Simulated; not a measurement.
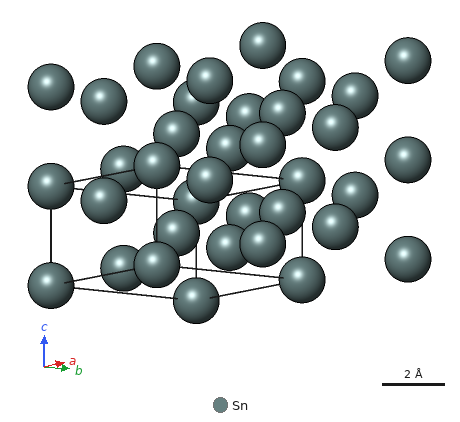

Starting structure of crystalline Sn (built on the beta type). Style: spheres-only. Shown: the conventional cell (2 times the calculation's cell), repeated 2 × 1 × 2 with one cell outlined, from a free direction. Lengths and directions refer to the drawn axes.

The calculation used DFT PBE, spin-orbit coupling, plane waves, PAW.

Input file:
```yaml
crystal:
  lattice:
    - [-2.9450699434, 2.9450699434, 1.6435433929]
    - [2.9450699434, -2.9450699434, 1.6435433929]
    - [2.9450699434, 2.9450699434, -1.6435433929]
  atoms:
    - { symbol: Sn, position: [0.75, 0.25, 0.5] }
    - { symbol: Sn, position: [0.0, 0.0, 0.0] }
basis:
  ecutwfc: 600
  ecutrho_ratio: 5
kpoints:
  mp_grid: { grid: [14, 14, 14] }
hamiltonian:
  xc: pbe
scf:
  occupations: { method: gaussian, width: 0.05 }
output:
  forces: true
  stress: true
  eigenvalues: true
  populations: true
magnetization:
  noncollinear: true
  spin_orbit: true
relax:
  f_tol: 0.02
  max_steps: 40
  cell: { stress_tol: 0.2, fix: [volume] }
```

Launched with:
```bash
dft run input.yaml --threads 8 --pin off --max-ram 12288MiB --backend cpu --events-out ev --progress --plain --runs-dir out
```

Q: What does the optimiser find from here?

A: The atoms keep their places relative to the cell (all moves are under 0.005 Å). The drawn cell changes at constant volume: a = b 5.890 → 5.907 Å (+0.3 %), c 3.287 → 3.269 Å (−0.6 %). Some distances before and after: Sn1–Sn1 3.287 → 3.269 Å, Sn1–Sn2 3.058 → 3.064 Å. The space group stays I4_1/amd (No. 141). Over 1 accepted move (2 points after the start) the energy falls by 0.9 meV per cell of the calculation. All forces vanish by symmetry, so only the cell relaxes. The pressure goes from −0.10 to −0.16 GPa. At 1 point the geometry stayed and the basis and grid were re-selected for the new cell (energy shift of less than 0.05 meV per cell of the calculation at most each time). The run took about 8 core-minutes on a shared host.

Final geometry:

```
Sn
1.0
    -2.95326    2.95326    1.63444
     2.95326   -2.95326    1.63444
     2.95326    2.95326   -1.63444
Sn
2
Cartesian
  0.0000 2.9533 0.8172
  0.0000 0.0000 0.0000
```
